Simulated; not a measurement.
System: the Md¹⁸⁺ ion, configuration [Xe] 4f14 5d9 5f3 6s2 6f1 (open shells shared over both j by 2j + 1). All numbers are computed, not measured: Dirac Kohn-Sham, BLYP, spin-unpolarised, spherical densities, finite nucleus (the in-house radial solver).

Wanted: the number of electrons inside radius r (solid) and the radial density 4πr²ρ (dashed).

The count levels off at 83 electrons. Half of them lie within 0.261 bohr, 90 % within 0.778 bohr and 99 % within 1.46 bohr. The radial density has minima at 0.0157, 0.0644 and 0.181 bohr, where the count stands at 2.1, 10.8 and 30.2; these part the shells that the density resolves.

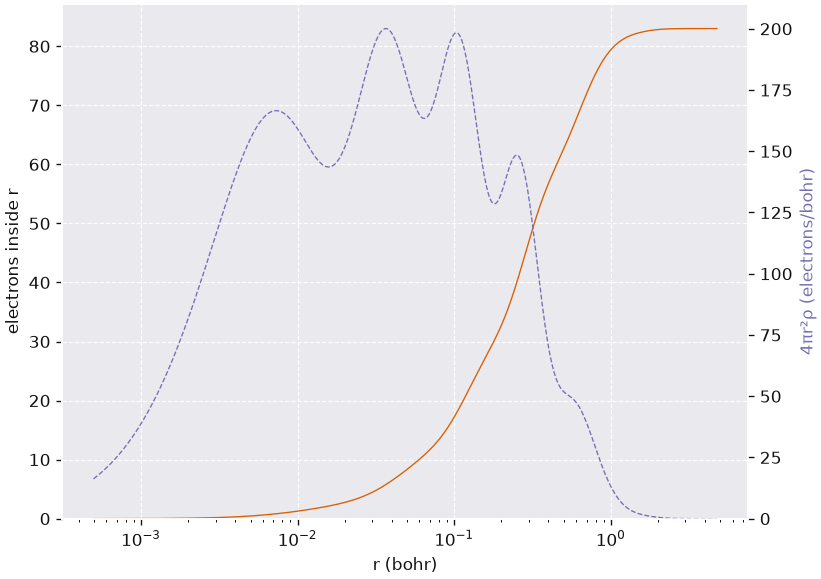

Run time: the run behind this took 0.23 s on one thread (processor not recorded).
